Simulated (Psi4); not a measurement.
Run report: C2H2FSi, energy and gradient calculation (part 1 of 2)

The run: energy and gradient calculation of C2H2FSi, multiplicity 4, SMILES C#C[SiH]F. Method and program: revPBE/def2-SVPD, UKS (Psi4 1.11).

The geometry is that of the parent species in another charge or spin state. The geometry comes from this level: PBE0-D4/def2-TZVP.

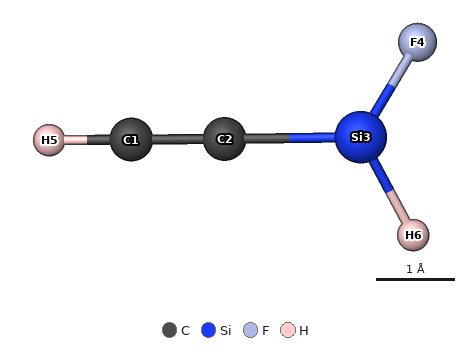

*The structure (ball-and-stick view, seen at a tilt; atoms are numbered from 1 in the order of the input).*

## Summary

```json
{"quantity": "outcome", "value": "converged"}
{"quantity": "total energy", "value": "−466.177707 hartree"}
{"quantity": "basis functions", "value": "103"}
{"quantity": "largest force", "value": "12.242 eV/Å"}
{"quantity": "⟨S²⟩", "value": "3.758"}
{"quantity": "dipole moment", "value": "2.36 D"}
{"quantity": "hardware", "value": "1 thread of AMD EPYC (Zen 3), 64 GiB of memory available, shared host"}
{"quantity": "wall time", "value": "51 s"}
{"quantity": "peak memory", "value": "0.65 GiB"}
```

## Input (calc.py)
```python
import psi4

psi4.set_memory('1600 MB')
psi4.set_num_threads(1)
psi4.set_output_file('run.log', False)

mol = psi4.geometry("""
0 4
C      0.118100    -0.680000    -1.605700
C      0.120400    -0.213700    -0.490100
Si     0.338300     0.466700     1.168800
F     -0.478000    -0.412300     2.226800
H      0.100300    -1.089200    -2.590300
H     -0.157100     1.864400     1.244300
symmetry c1
no_reorient
no_com
""")

options = {'basis': 'def2-SVPD', 'reference': 'uks', 'puream': True, 'e_convergence': 1e-09, 'd_convergence': 1e-08, 'scf_type': 'pk', 'dft_radial_points': 99, 'dft_spherical_points': 590, 'maxiter': 200}
psi4.set_options(options)

e_tot, wfn = psi4.gradient("revpbe", molecule=mol, return_wfn=True)
psi4.oeprop(wfn, "LOWDIN_CHARGES", "QUADRUPOLE", "MULLIKEN_CHARGES")
print('gradient / Eh bohr^-1')
print(e_tot.np.round(6))
print(f'energy = {wfn.energy():.10f} Eh')
for k, v in sorted(psi4.core.scalar_variables().items()):
    print(f'{k:45s} {v:18.10f}')
```

Launch command:
```bash
python calc.py
```

## The program's output
```
[-0.0054014  -0.09415098 -0.21859796]
 [-0.02735295 -0.01780081  0.03693942]
 [ 0.02677711  0.02518836 -0.03802769]
 [-0.00005217  0.00419968  0.00902506]
 [ 0.003652   -0.00656028 -0.0028629 ]]

    h
    h
    h

    -----------------------------------------------------------------------

    Memory:     1.5 GiB
    Threads:    1
                ecpint, einsums, f̶o̶r̶t̶e̶, gauxc, gcp, g̶d̶m̶a̶, geometric, g̶p̶u̶_̶d̶f̶c̶c̶,
                i̶n̶t̶e̶g̶r̶a̶t̶o̶r̶x̶x̶, i̶p̶i̶, libefp, m̶d̶i̶, m̶p̶2̶d̶, m̶r̶c̶c̶, ooo,
                o̶p̶e̶n̶f̶e̶r̶m̶i̶o̶n̶p̶s̶i̶4̶, pcmsolver, p̶s̶i̶4̶f̶o̶c̶k̶c̶i̶, p̶s̶i̶x̶a̶s̶,
                p̶y̶e̶i̶n̶s̶u̶m̶s̶, r̶e̶s̶p̶, s̶i̶m̶i̶n̶t̶, s̶n̶s̶m̶p̶2̶,
                v̶2̶r̶d̶m̶_̶c̶a̶s̶s̶c̶f̶

gradient() will perform analytic gradient computation.

   => Loading Basis Set <=

    Name: DEF2-SVPD
    Role: ORBITAL
    Keyword: BASIS

         ---------------------------------------------------------
                                   SCF
                              UKS Reference
                        1 Threads,   1525 MiB Core
         ---------------------------------------------------------

  ==> Geometry <==

    Molecular point group: c1
    Full point group: C1

    Geometry (in Angstrom), charge = 0, multiplicity = 4:

       Center              X                  Y                   Z               Mass
    ------------   -----------------  -----------------  -----------------  -----------------
         C            0.118100000000    -0.680000000000    -1.605700000000    12.000000000000
         C            0.120400000000    -0.213700000000    -0.490100000000    12.000000000000
         SI           0.338300000000     0.466700000000     1.168800000000    27.976926534650
         F           -0.478000000000    -0.412300000000     2.226800000000    18.998403162730
         H            0.100300000000    -1.089200000000    -2.590300000000     1.007825032230
         H           -0.157100000000     1.864400000000     1.244300000000     1.007825032230

  Running in c1 symmetry.

  Rotational constants: A =      0.66669  B =      0.09346  C =      0.08448 [cm^-1]
  Rotational constants: A =  19986.78498  B =   2801.73663  C =   2532.61293 [MHz]
  Nuclear repulsion =  130.576000701221858

  Charge       = 0
  Multiplicity = 4
  Electrons    = 37
  Nalpha       = 20
  Nbeta        = 17

  ==> Algorithm <==

  SCF Algorithm Type is PK.
  DIIS enabled.
  MOM disabled.
  Fractional occupation disabled.
  Guess Type is SAD.
  Energy threshold   = 1.00e-09
  Density threshold  = 1.00e-08
  Integral threshold = 1.00e-12

  ==> Primary Basis <==

  Basis Set: DEF2-SVPD
    Blend: DEF2-SVPD
    Number of shells: 43
    Number of basis functions: 103
    Number of Cartesian functions: 111
    Spherical Harmonics?: true
    Max angular momentum: 2

  ==> DFT Potential <==

   => LibXC <=

    Version 7.1.2

   => Composite Functional: REVPBE <=

    revPBE GGA Exchange-Correlation Functional

    Deriv               =              1
    GGA                 =           TRUE
    Meta                =          FALSE

    Exchange Hybrid     =          FALSE
    MP2 Hybrid          =          FALSE

   => Exchange Functionals <=

    1.0000   XC_GGA_X_PBE_R

   => Correlation Functionals <=

    1.0000     XC_GGA_C_PBE

   => LibXC Density Thresholds  <==

    XC_GGA_C_PBE:  1.00E-12
    XC_GGA_X_PBE_R:  1.00E-15

   => Molecular Quadrature <=

    Radial Scheme          =       TREUTLER
    Pruning Scheme         =           NONE
    Nuclear Scheme         =       TREUTLER

    Blocking Scheme        =         OCTREE
    BS radius alpha        =              1
    Pruning alpha          =              1
    Radial Points          =             99
    Spherical Points       =            590
    Total Points           =         338033
    Total Blocks           =           2501
    Max Points             =            256
    Max Functions          =            101
    Weights Tolerance      =       1.00E-15

  ==> Integral Setup <==

  Using in-core PK algorithm.
   Calculation information:
      Number of atoms:                   6
      Number of AO shells:              43
      Number of primitives:             75
      Number of atomic orbitals:       111
      Number of basis functions:       103

      Integral cutoff                 1.00e-12
      Number of threads:                 1

  Performing in-core PK
  Using 28692092 doubles for integral storage.
  We computed 418945 shell quartets total.
  Whereas there are 447931 unique shell quartets.

  ==> DiskJK: Disk-Based J/K Matrices <==

    J tasked:                  Yes
    K tasked:                   No
    wK tasked:                  No
    Memory [MiB]:              858
    Schwarz Cutoff:          1E-12

  Cached 25.0% of DFT collocation blocks in 0.212 [GiB].

  Minimum eigenvalue in the overlap matrix is 4.2259014596E-05.
  Reciprocal condition number of the overlap matrix is 5.8873050176E-06.
    Using symmetric orthogonalization.

  ==> Pre-Iterations <==

  SCF Guess: Superposition of Atomic Densities via on-the-fly atomic UHF (no occupation information).

   -------------------------
    Irrep   Nso     Nmo
   -------------------------
     A        103     103
   -------------------------
    Total     103     103
   -------------------------

  ==> Iterations <==

                        Total Energy        Delta E     RMS |[F,P]|

   @UKS iter SAD:  -465.84182400537679   -4.65842e+02   0.00000e+00
   @UKS iter   1:  -465.39596036404532    4.45864e-01   9.90221e-03 DIIS/ADIIS
   @UKS iter   2:  -456.22750655363700    9.16845e+00   2.58882e-02 DIIS/ADIIS
   @UKS iter   3:  -465.98015470389248   -9.75265e+00   5.24346e-03 DIIS/ADIIS
   @UKS iter   4:  -466.13843310851678   -1.58278e-01   2.53605e-03 DIIS/ADIIS
   @UKS iter   5:  -466.17321457086757   -3.47815e-02   9.98721e-04 DIIS/ADIIS
   @UKS iter   6:  -466.17709528774117   -3.88072e-03   2.38487e-04 DIIS/ADIIS
   @UKS iter   7:  -466.17767185712643   -5.76569e-04   5.59763e-05 DIIS
   @UKS iter   8:  -466.17769712172316   -2.52646e-05   1.48722e-05 DIIS
   @UKS iter   9:  -466.17770091530247   -3.79358e-06   9.73114e-06 DIIS
   @UKS iter  10:  -466.17770255530758   -1.64001e-06   6.73212e-06 DIIS
   @UKS iter  11:  -466.17770390777321   -1.35247e-06   4.44250e-06 DIIS
   @UKS iter  12:  -466.17770589307787   -1.98530e-06   2.61567e-06 DIIS
   @UKS iter  13:  -466.17770714237912   -1.24930e-06   1.06792e-06 DIIS
   @UKS iter  14:  -466.17770729796143   -1.55582e-07   4.77304e-07 DIIS
   @UKS iter  15:  -466.17770730653206   -8.57062e-09   1.46966e-07 DIIS
   @UKS iter  16:  -466.17770730676841   -2.36355e-10   7.74876e-08 DIIS
   @UKS iter  17:  -466.17770730680405   -3.56408e-11   5.06607e-08 DIIS
   @UKS iter  18:  -466.17770730681895   -1.48930e-11   1.56367e-08 DIIS
   @UKS iter  19:  -466.17770730681889    5.68434e-14   9.09688e-09 DIIS
  Energy and wave function converged.

  ==> Post-Iterations <==

   Electrons on quadrature grid:
      Nalpha   =   20.0000008606 ; deviation = 8.606e-07
      Nbeta    =   17.0000008278 ; deviation = 8.278e-07
      Ntotal   =   37.0000016884 ; deviation = 1.688e-06

   @Spin Contamination Metric:   7.679839969E-03
   @S^2 Expected:                3.750000000E+00
   @S^2 Observed:                3.757679840E+00
   @S   Expected:                1.500000000E+00
   @S   Observed:                1.500000000E+00

    Orbital Energies [Eh]
    ---------------------

    Alpha Occupied:

       1A    -65.473523     2A    -24.275900     3A     -9.963914
       4A     -9.961637     5A     -5.107159     6A     -3.518923
       7A     -3.517307     8A     -3.514266     9A     -1.072496
      10A     -0.753936    11A     -0.548427    12A     -0.500436
      13A     -0.428592    14A     -0.398957    15A     -0.385189
      16A     -0.352332    17A     -0.334206    18A     -0.320798
      19A     -0.193641    20A     -0.108903

    Alpha Virtual:

      21A     -0.055696    22A      0.002500    23A      0.009361
      24A      0.018281    25A      0.031024    26A      0.064279
      27A      0.080507    28A      0.103576    29A      0.107857
      30A      0.121860    31A      0.132940    32A      0.140280
      33A      0.170050    34A      0.179995    35A      0.191952
      36A      0.196570    37A      0.209526    38A      0.214699
      39A      0.219347    40A      0.240713    41A      0.258700
      42A      0.265605    43A      0.279047    44A      0.299545
      45A      0.312388    46A      0.322833    47A      0.340890
      48A      0.349097    49A      0.391533    50A      0.402439
      51A      0.414184    52A      0.440227    53A      0.456719
      54A      0.468809    55A      0.521064    56A      0.545855
      57A      0.562487    58A      0.584647    59A      0.595508
      60A      0.616807    61A      0.652852    62A      0.664726
      63A      0.674909    64A      0.741794    65A      0.754405
      66A      0.774797    67A      0.821291    68A      0.846617
      69A      0.867835    70A      0.914023    71A      0.946717
      72A      0.978630    73A      0.993539    74A      1.012153
      75A      1.017285    76A      1.077041    77A      1.114863
      78A      1.337196    79A      1.386906    80A      1.411442
      81A      1.489518    82A      1.521970    83A      1.554902
      84A      1.558526    85A      1.656876    86A      1.684663
      87A      1.727186    88A      1.761639    89A      1.781082
      90A      1.869446    91A      1.877093    92A      2.030667
      93A      2.082575    94A      2.123620    95A      2.598727
      96A      2.619985    97A      2.699080    98A      3.225498
      99A      3.228558   100A      3.238027   101A      3.283336
     102A      3.446381   103A      3.608678

    Beta Occupied:

       1A    -65.470920     2A    -24.272841     3A     -9.952558
       4A     -9.948450     5A     -5.103952     6A     -3.514591
       7A     -3.512640     8A     -3.511265     9A     -1.066237
      10A     -0.706842    11A     -0.518708    12A     -0.483220
      13A     -0.414409    14A     -0.387480    15A     -0.372843
      16A     -0.322401    17A     -0.296865

    Beta Virtual:
```
